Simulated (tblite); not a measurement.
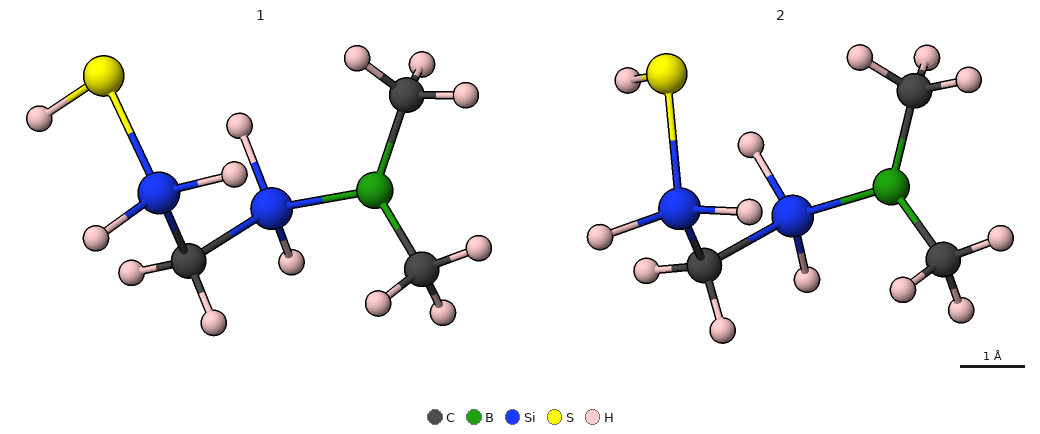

Two geometries of C₃H₁₃BSSi₂, drawn at one scale. One is the start of a relaxation, the other its converged end. The picture is a ball-and-stick view, seen face on.

The calculation used GFN2-xTB geometry optimisation, gas phase in tblite. 

### Which of the two is the end point?

Structure 2 is the relaxed one. After 119 geometry steps the energy has fallen by 36.2 kJ/mol. The atom that moves furthest after the best rigid fit is an H atom (1.23 Å). Largest moves by element: H 1.23 Å, S 0.80 Å, Si 0.27 Å, C 0.21 Å, B 0.08 Å. Near-neighbour distances that change, for instance: H–S 1.403 → 1.323 Å, C–Si 1.867 → 1.932 Å, C–H 1.118 → 1.089 Å, B–C 1.599 → 1.571 Å. Among the angles between lasting bonds that change: B–Si–H 109.1° → 116.8°, B–Si–H 109.1° → 116.5°, S–Si–H 109.5° → 102.4°. Among other motions, groups turn about S–Si by about 20°. Cost: 0.95 s on 1 thread of Arm Neoverse V2 (shared host).
